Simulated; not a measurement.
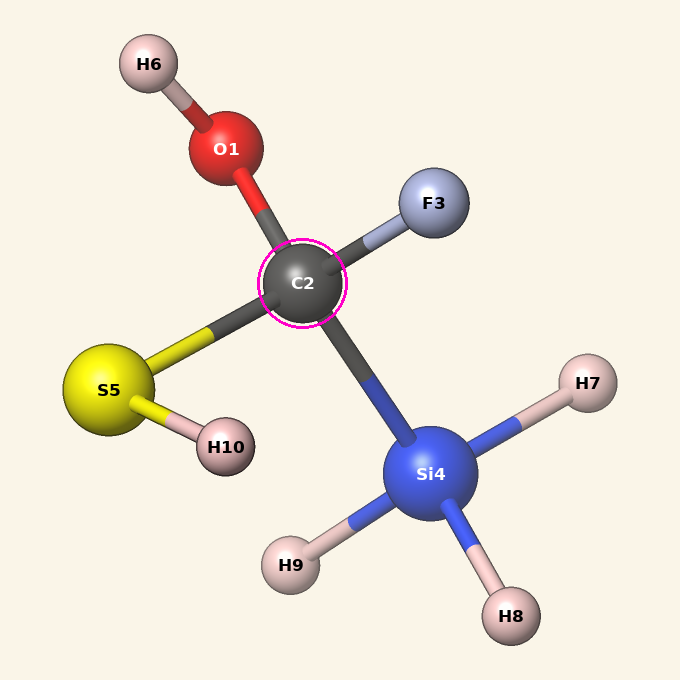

Atoms fade into the background with distance from the viewer. Circles mark the stereogenic atoms. Computed geometry: PBE-D4/def2-SVP optimisation. No frequency run is at hand to confirm it as a minimum.

Question: What are the Cahn–Ingold–Prelog descriptors?

Answer: C2: S (priorities S5 > Si4 > F3 > O1).

Cost: the calculation behind this (10 atoms in its input) took 10 s of wall time on 4 threads of Arm Neoverse V2. The host was shared, and the program was a development build.
